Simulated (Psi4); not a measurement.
**Property calculation of FeF2 (part 1 of 2)**

System: FeF2, multiplicity 5.
Method: B97-D/cc-pVQZ, UKS (Psi4 1.11).

The geometry comes from this level: GFN2-xTB.

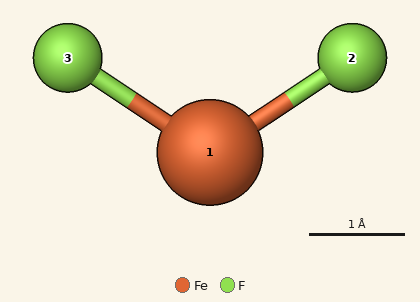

The structure (ball-and-stick view, seen on its broad side; atoms are numbered from 1 in the order of the input). Sticks mark near contacts.

### The input (job.json)
```
{
  "schema_name": "qcschema_input",
  "schema_version": 1,
  "molecule": {
    "schema_name": "qcschema_molecule",
    "schema_version": 2,
    "symbols": ["Fe", "F", "F"],
    "geometry": [-1.08736731, -0.62504581, -0.01436192, 0.52313288, 0.28281641, 2.8593068, 0.56421553, 0.3422294, -2.84494489],
    "molecular_charge": 0,
    "molecular_multiplicity": 5,
    "fix_symmetry": "c1"
  },
  "driver": "energy",
  "model": {
    "method": "b97-d",
    "basis": "cc-pVQZ"
  },
  "keywords": {
    "reference": "uks",
    "level_shift": 0.3,
    "level_shift_cutoff": 1e-09,
    "d_convergence": 1e-06,
    "maxiter": 150,
    "scf_properties": ["ESP_AT_NUCLEI", "WIBERG_LOWDIN_INDICES", "LOWDIN_CHARGES"]
  }
}
```

Command:
```bash
psi4 --qcschema job.json -n 1 --memory 1600MB
```

### The program's output
```
Psi4 1.11 release

   => Loading Basis Set <=

    Name: CC-PVQZ
    Role: ORBITAL
    Keyword: BASIS

   => B97-D: Empirical Dispersion <=

        s6 =       1.250000
    alpha6 =      20.000000
       sr6 =       1.100000

         ---------------------------------------------------------
                                   SCF
                              UKS Reference
                        1 Threads,   1525 MiB Core
         ---------------------------------------------------------

  ==> Geometry <==

    Molecular point group: c1
    Full point group: Cs

    Geometry (in Bohr), charge = 0, multiplicity = 5:

       Center              X                  Y                   Z               Mass
    ------------   -----------------  -----------------  -----------------  -----------------
         FE           0.761018714138    -0.008714546734     0.000000000000    55.934936330000
         F           -1.087678201552     2.864996694625    -0.000000000000    18.998403162730
         F           -1.152906596899    -2.839339400559    -0.000000000000    18.998403162730

  Running in c1 symmetry.

  Rotational constants: A =      0.75162  B =      0.19473  C =      0.15466 [cm^-1]
  Rotational constants: A =  22532.99308  B =   5837.95624  C =   4636.66640 [MHz]
  Nuclear repulsion =  151.162023903731239

  Charge       = 0
  Multiplicity = 5
  Electrons    = 44
  Nalpha       = 24
  Nbeta        = 20

  ==> Algorithm <==

  SCF Algorithm Type is DF.
  DIIS enabled.
  MOM disabled.
  Fractional occupation disabled.
  Guess Type is SAD.
  Energy threshold   = 1.00e-06
  Density threshold  = 1.00e-06
  Integral threshold = 1.00e-12

  ==> Primary Basis <==

  Basis Set: CC-PVQZ
    Blend: CC-PVQZ
    Number of shells: 56
    Number of basis functions: 214
    Number of Cartesian functions: 280
    Spherical Harmonics?: true
    Max angular momentum: 5

  ==> DFT Potential <==

   => LibXC <=

    Version 7.1.2

   => Composite Functional: B97-D <=

    B97-D GGA Exchange-Correlation Functional

    Deriv               =              1
    GGA                 =           TRUE
    Meta                =          FALSE

    Exchange Hybrid     =          FALSE
    MP2 Hybrid          =          FALSE

   => Exchange-Correlation Functionals <=

    1.0000       Becke 97-D

   => LibXC Density Thresholds  <==

    XC_GGA_XC_B97_D:  1.00E-14

   => Molecular Quadrature <=

    Radial Scheme          =       TREUTLER
    Pruning Scheme         =           NONE
    Nuclear Scheme         =       TREUTLER

    Blocking Scheme        =         OCTREE
    BS radius alpha        =              1
    Pruning alpha          =              1
    Radial Points          =             75
    Spherical Points       =            302
    Total Points           =          66091
    Total Blocks           =            559
    Max Points             =            255
    Max Functions          =            204
    Weights Tolerance      =       1.00E-15

   => Loading Basis Set <=

    Name: (CC-PVQZ AUX)
    Role: JKFIT
    Keyword: DF_BASIS_SCF

  ==> Integral Setup <==

  DFHelper Memory: AOs need 0.170 GiB; user supplied 0.819 GiB.
  SCF_SUBTYPE=INCORE selected. In-core MEM_DF algorithm will be used.
  Using in-core AOs.

  ==> MemDFJK: Density-Fitted J/K Matrices <==

    J tasked:                   Yes
    K tasked:                    No
    wK tasked:                   No
    Memory [MiB]:               839
    Algorithm:                 Core
    Schwarz Cutoff:           1E-12
    Mask sparsity (%):       4.8083
    Fitting Condition:        1E-10

   => Auxiliary Basis Set <=

  Basis Set: (CC-PVQZ AUX)
    Blend: CC-PVQZ-JKFIT + DEF2-UNIVERSAL-JKFIT
    Number of shells: 114
    Number of basis functions: 476
    Number of Cartesian functions: 661
    Spherical Harmonics?: true
    Max angular momentum: 6

  Cached 100.0% of DFT collocation blocks in 0.298 [GiB].

  Minimum eigenvalue in the overlap matrix is 1.6223324331E-04.
  Reciprocal condition number of the overlap matrix is 3.3686247200E-05.
    Using symmetric orthogonalization.

  ==> Pre-Iterations <==

  SCF Guess: Superposition of Atomic Densities via on-the-fly atomic UHF (no occupation information).

   -------------------------
    Irrep   Nso     Nmo
   -------------------------
     A        214     214
   -------------------------
    Total     214     214
   -------------------------

  ==> Iterations <==

                           Total Energy        Delta E     RMS |[F,P]|

   @DF-UKS iter SAD: -1462.63333502783803   -1.46263e+03   0.00000e+00
   @DF-UKS iter   1: -1454.50378017599360    8.12955e+00   2.87493e-02 DIIS/ADIIS/SHIFT
   @DF-UKS iter   2: -1388.22399325157130    6.62798e+01   3.61796e-02 DIIS/ADIIS/SHIFT
   @DF-UKS iter   3: -1458.07045975423807   -6.98465e+01   2.09875e-02 DIIS/ADIIS/SHIFT
   @DF-UKS iter   4: -1459.46082096903206   -1.39036e+00   1.89880e-02 DIIS/ADIIS/SHIFT
   @DF-UKS iter   5: -1458.34249108235940    1.11833e+00   2.23490e-02 DIIS/ADIIS/SHIFT
   @DF-UKS iter   6: -1463.01740768295485   -4.67492e+00   9.23192e-03 DIIS/ADIIS/SHIFT
   @DF-UKS iter   7: -1463.79867386047772   -7.81266e-01   4.19792e-03 DIIS/ADIIS/SHIFT
   @DF-UKS iter   8: -1463.86340794124339   -6.47341e-02   3.03984e-03 DIIS/ADIIS/SHIFT
   @DF-UKS iter   9: -1463.93221840303659   -6.88105e-02   1.84480e-03 DIIS/ADIIS/SHIFT
[... 56 lines of further cycles ...]
   @DF-UKS iter  66: -1463.98215076410406    8.63859e-08   6.29085e-06 DIIS/SHIFT
   @DF-UKS iter  67: -1463.98215058897313    1.75131e-07   7.62296e-06 DIIS/SHIFT
   @DF-UKS iter  68: -1463.98215071085860   -1.21885e-07   6.62781e-06 DIIS/SHIFT
   @DF-UKS iter  69: -1463.98215102102199   -3.10163e-07   4.29048e-06 DIIS/SHIFT
   @DF-UKS iter  70: -1463.98215130770063   -2.86679e-07   1.73012e-06 DIIS/SHIFT
   @DF-UKS iter  71: -1463.98215144562596   -1.37925e-07   1.05180e-06 DIIS/SHIFT
   @DF-UKS iter  72: -1463.98215143700918    8.61678e-09   3.04556e-06 DIIS/SHIFT
   @DF-UKS iter  73: -1463.98215141087462    2.61346e-08   4.03766e-06 DIIS/SHIFT
   @DF-UKS iter  74: -1463.98215156291144   -1.52037e-07   2.06924e-06 DIIS/SHIFT
   @DF-UKS iter  75: -1463.98215168126080   -1.18349e-07   5.73709e-07 DIIS/SHIFT
  Energy and wave function converged.

  ==> Post-Iterations <==

   Electrons on quadrature grid:
      Nalpha   =   23.9999566661 ; deviation = -4.333e-05
      Nbeta    =   19.9999623377 ; deviation = -3.766e-05
      Ntotal   =   43.9999190039 ; deviation = -8.100e-05

   @Spin Contamination Metric:   3.090727319E-02
   @S^2 Expected:                6.000000000E+00
   @S^2 Observed:                6.030907273E+00
   @S   Expected:                2.000000000E+00
   @S   Observed:                2.000000000E+00

    Orbital Energies [Eh]
    ---------------------

    Alpha Occupied:

       1A   -254.689751     2A    -29.672853     3A    -25.647249
       4A    -25.640295     5A    -25.627926     6A    -24.203981
       7A    -24.203977     8A     -3.418915     9A     -2.255042
      10A     -2.240431    11A     -2.212983    12A     -1.025433
      13A     -1.022533    14A     -0.407723    15A     -0.401920
      16A     -0.369652    17A     -0.367735    18A     -0.356968
      19A     -0.330634    20A     -0.304600    21A     -0.289290
      22A     -0.283438    23A     -0.277924    24A     -0.258058

    Alpha Virtual:

      25A      0.175450    26A      0.276452    27A      0.312523
      28A      0.315278    29A      0.338786    30A      0.398338
      31A      0.404342    32A      0.411497    33A      0.414489
      34A      0.418189    35A      0.424838    36A      0.466881
      37A      0.473122    38A      0.631518    39A      0.745379
      40A      0.754577    41A      0.756360    42A      0.783927
      43A      0.787736    44A      0.796614    45A      0.850162
      46A      0.892194    47A      0.914501    48A      0.930900
      49A      0.945746    50A      0.954877    51A      0.968690
      52A      1.033118    53A      1.374983    54A      1.422016
      55A      1.436141    56A      1.440636    57A      1.462468
      58A      1.493788    59A      1.516492    60A      1.632729
      61A      1.662178    62A      1.733830    63A      1.742159
      64A      1.763935    65A      1.825414    66A      1.983388
      67A      2.009839    68A      2.022953    69A      2.056271
      70A      2.070949    71A      2.075919    72A      2.101887
      73A      2.166910    74A      2.222161    75A      2.222194
      76A      2.270962    77A      2.277191    78A      2.348318
      79A      2.566738    80A      2.621981    81A      3.185716
      82A      3.189768    83A      3.193398    84A      3.230601
      85A      3.617068    86A      3.632396    87A      4.147251
      88A      4.153959    89A      4.165172    90A      4.190874
      91A      4.233468    92A      4.243426    93A      4.324367
      94A      4.328135    95A      4.354151    96A      4.368939
      97A      4.370915    98A      4.373818    99A      4.436070
     100A      4.441335   101A      4.615501   102A      4.637107
     103A      4.726206   104A      4.768202   105A      4.783857
     106A      4.787982   107A      4.791814   108A      4.798078
     109A      4.843953   110A      4.859454   111A      4.947203
     112A      4.999587   113A      5.022478   114A      5.023883
     115A      5.051368   116A      5.096596   117A      5.197970
     118A      5.205434   119A      5.232337   120A      5.236706
     121A      5.398367   122A      5.571580   123A      5.690756
     124A      5.710301   125A      5.735035   126A      5.832900
     127A      6.001768   128A      6.019843   129A      6.452150
     130A      6.620581   131A      6.819012   132A      7.335592
     133A      7.398932   134A      7.433783   135A      8.006818
     136A      8.377147   137A      9.040025   138A     11.554920
     139A     11.559996   140A     11.560418   141A     11.560528
     142A     11.562246   143A     11.563890   144A     11.565675
     145A     11.565965   146A     11.572755   147A     11.573062
     148A     11.574545   149A     11.574677   150A     11.586512
     151A     11.594210   152A     11.597343   153A     11.601830
     154A     11.623894   155A     11.625675   156A     12.335851
     157A     12.336875   158A     12.345627   159A     12.365425
     160A     12.560556   161A     12.583806   162A     12.638789
     163A     12.640302   164A     12.652318   165A     12.661447
     166A     12.663223   167A     12.666862   168A     12.678545
     169A     12.681333   170A     12.689927   171A     13.075608
     172A     13.137192   173A     14.673862   174A     14.678377
     175A     14.678378   176A     14.679918   177A     14.681064
     178A     14.682871   179A     14.683006   180A     14.685213
     181A     14.790836   182A     14.795674   183A     14.803872
     184A     14.814111   185A     14.945350   186A     14.950397
     187A     14.973228   188A     15.008094   189A     15.035880
     190A     15.036550   191A     15.140185   192A     15.160270
     193A     15.217684   194A     15.769880   195A     15.811034
```

Timing: the Psi4 run behind this (3 atoms in its input) took 84 s on one thread of Intel Xeon Platinum 8375C (Ice Lake). The host was shared with other jobs.
